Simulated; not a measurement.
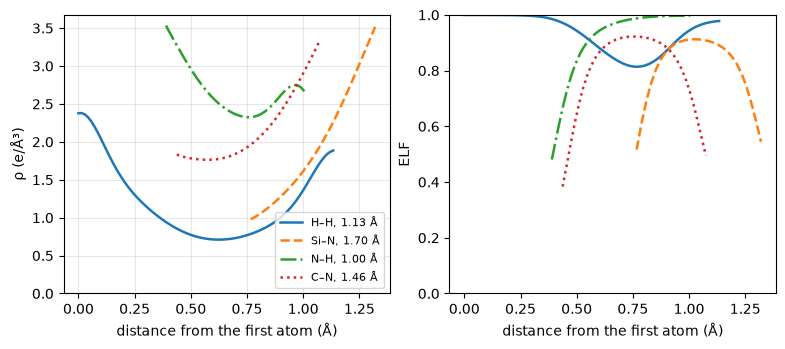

CH₉N₂Si···H. Total electron density and ELF along straight lines between neighbouring atoms. The curves leave out the atomic cores.

A transition-state structure; geometry: PBE0-D4/def2-TZVP.

These are results of RKS PBE0-D4/def2-TZVPP, not measurements.

```xyz
14

Si   -1.0389   -0.1060    0.4642
H     0.2389   -1.1775    1.3993
H    -1.8606    0.7485   -0.4756
H    -1.9730   -1.2123    0.7931
N    -0.4854    1.1349    1.4917
H     0.4662   -1.3008    0.2955
N     0.1634   -0.8022   -0.7752
C     1.1960    0.0941   -1.2812
H    -0.9009    2.0510    1.4619
H     0.0475    0.9462    2.3225
H    -0.2602   -1.3653   -1.5052
H     1.7083    0.5444   -0.4283
H     0.7714    0.8998   -1.8852
H     1.9269   -0.4547   -1.8777
```

### What can be read from the curves?

H2···H6 (1.13 Å): the density falls to about 0.71 e/Å³ on the way; the ELF is about 0.90 at the midpoint.
Si–N (1.70 Å): the density is about 1.1 e/Å³ at the midpoint; the ELF peaks at about 0.90 between the atoms; a polar covalent bond.
N–H (1.00 Å): ρ is about 2.9 e/Å³ halfway; the ELF climbs to about 1 towards the hydrogen, as it does in any bond to H; a covalent bond by its length.
C–N (1.46 Å): ρ is about 1.9 e/Å³ halfway; the ELF peaks at about 0.90 between the atoms; a shared electron pair.

Cost: the PBE0-D4/def2-TZVPP run behind this (14 atoms in its input) took 1.8 s (wall time) on 8 threads of Arm Neoverse V1. Command: `dft run in.yaml --threads 8 --pin off --events-out ev --progress --plain --max-ram 19148MiB`. The host was shared with other jobs. The program was a development build.
